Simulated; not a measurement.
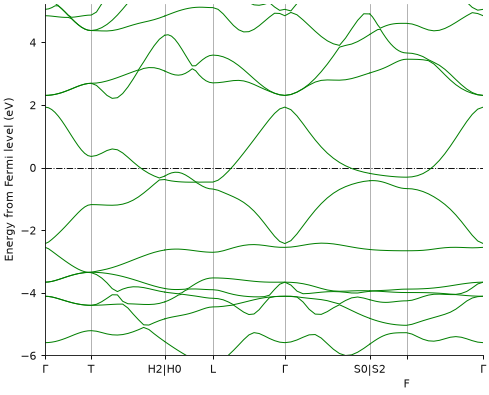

Band structure. Energies are counted from the Fermi level.

Structure: Al2Cl2F, space group R-3m (No. 166), 5 atoms in the cell.

Method: DFT PBE, scalar-relativistic, plane waves, PAW, no spin polarisation, 12×12×12 k mesh, 420 eV cutoff, Gaussian smearing of 0.1 eV.

Question: Does this material conduct, going by its bands?

Answer: A metal: 1 band crosses the Fermi level along this path.

Question: On which lines of the path do bands cross the Fermi level?

Answer: Bands cross the Fermi level on T–H2, L–Γ, Γ–S0 and F–Γ, and not on Γ–T, H0–L and S2–F.

Question: Which levels at L lie nearest to the Fermi level?

Answer: At L the nearest levels lie 0.46 eV below and 2.70 eV above the Fermi level.

The structure is an invented one, so it need not be a known or stable phase. The electron count is odd and the run has no spin polarisation, so a magnetic state may lie lower.

The PBE single point behind this (5 atoms in its input) took 2 min of wall time on one thread of Intel Xeon at 2.7 GHz, with a peak memory of 0.8 GiB. The host was shared, and the program was a development build.
